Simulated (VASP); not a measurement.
# Bands of 1T-ZrSe₂ monolayer along high-symmetry lines

1T-ZrSe₂ monolayer, a = 3.790 Å in the plane. The plot shows bands computed with r²SCAN and spin–orbit coupling in VASP (a plane-wave cutoff of 350 eV and 9 × 9 × 1 k-points). Dots are the computed points. Zero is the top of the valence band.

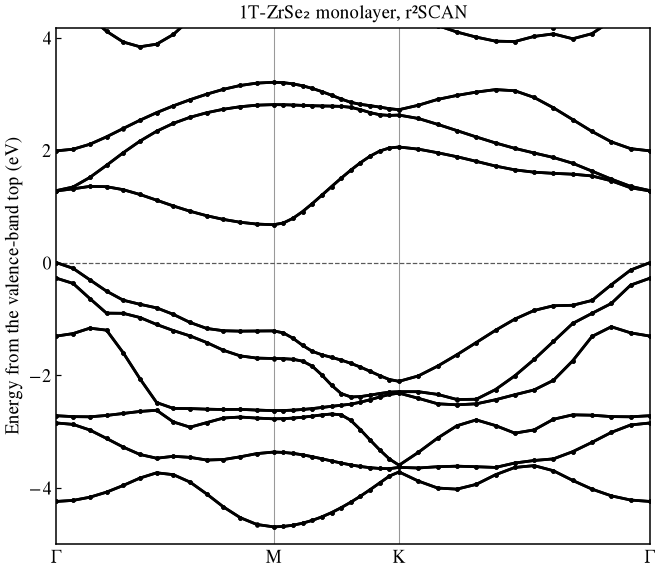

## Exercises

1. Where on the path is the highest filled state?
2. Where does the lowest empty state lie?
3. Is the gap on this path direct, and how large is it?

## Answers

1. At Γ.
2. At M.
3. Indirect, 0.67 eV; the smallest vertical gap is 1.27 eV.

Cost of the run (VASP, SCF and bands, r2SCAN+rVV10, spin-orbit, ZrSe2, 3 atoms, k-mesh 9×9×1, cutoff 350 eV): 12 min of wall time on 4 MPI ranks of Intel Xeon Platinum 8259CL at 2.50GHz (Skylake/Cascade Lake), shared host.
